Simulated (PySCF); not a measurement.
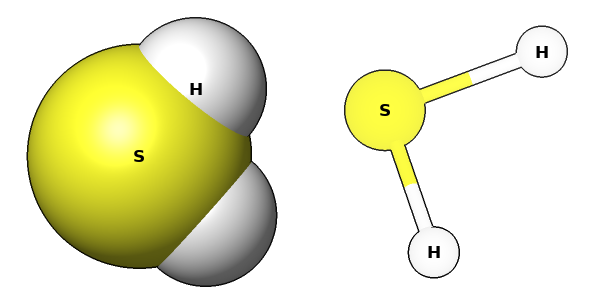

The picture comes from a calculation with PySCF.

Two views of one molecule.

Give the formula.

Answer. H₂S, 3 atoms: 2 hydrogen and 1 sulfur.

Which point group does it belong to?

Answer. C2v.

Cost: the PBE0-D4/def2-TZVP relaxation behind this (3 atoms in its input) needed 2 s (wall time) on 4 threads of Intel Xeon 6975P-C. The host was shared with other jobs.
